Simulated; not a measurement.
# The potential across Au(210)

A slab of Au(210) between vacuum on both sides (PBE with spin–orbit coupling, 10 × 10 k-points in the plane). The curve is the electrostatic potential energy of an electron, averaged over planes parallel to the surface; zero is the Fermi level.

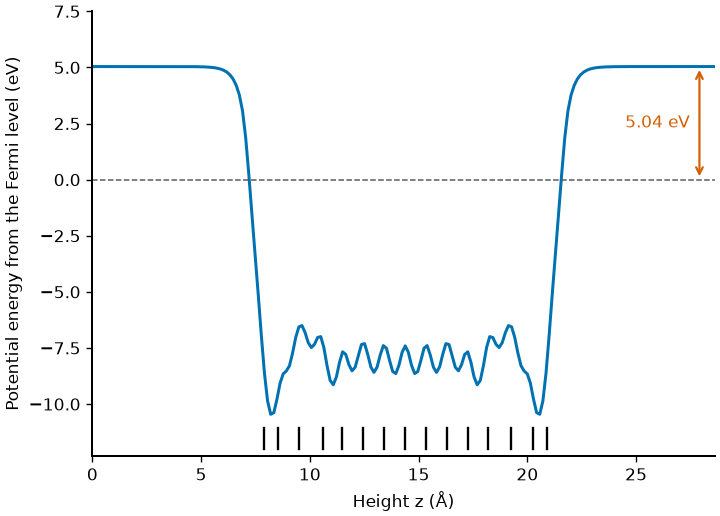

Away from the slab the potential is flat, and its height above the Fermi level is the work function: 5.04 eV on both faces. The ticks at the foot mark the 15 atomic layers, 13.0 Å from the first to the last. Near the atoms the curve depends on how their cores are smoothed; only its flat parts count here.

Unless a measurement is named, the values are calculated.

The run (SCF, PBE, spin-orbit, Au, 15 atoms, k-mesh 10×10×1, cutoff 420 eV) took 20 min on 8 threads of Arm Neoverse N1, shared host.
